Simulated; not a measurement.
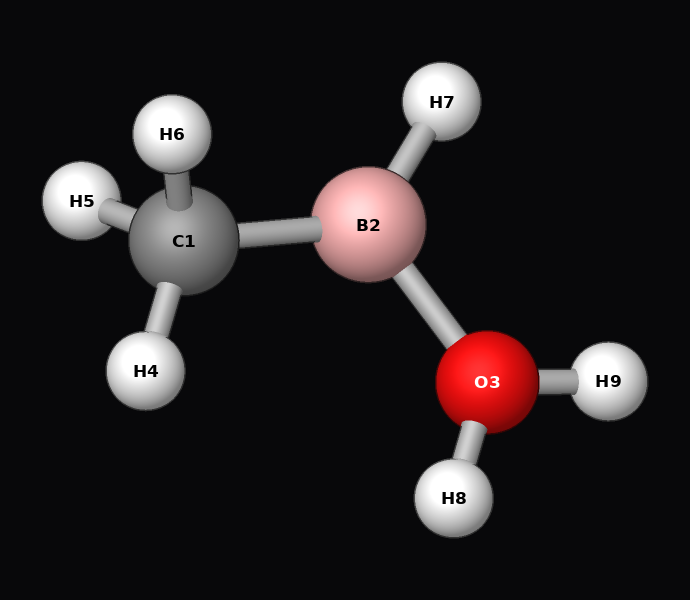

The questions are on Mulliken charges. The species has charge +1 and is a spin singlet. Computed geometry: PBE-D4/def2-SVP optimisation. No frequency run is at hand to confirm it as a minimum. Properties computed with RKS PBE-D4/def2-SVP.

> Which atom carries the highest charge (most positive or least negative)?

H9 (0.29 e).

> And the lowest?

C1 (−0.14 e).

Give the Mulliken charges atom by atom.

| atom | value (e) |
| --- | --- |
| C1 | −0.14 |
| B2 | 0.04 |
| O3 | 0.05 |
| H4 | 0.09 |
| H5 | 0.14 |
| H6 | 0.14 |
| H7 | 0.10 |
| H8 | 0.28 |
| H9 | 0.29 |

Mulliken values depend strongly on the basis set and can even reverse the polarity of a bond.

Run time: the run behind this (9 atoms in its input) took 22 s of wall time on 2 threads of Arm Neoverse V1. The host was shared with other jobs. The program was a development build.
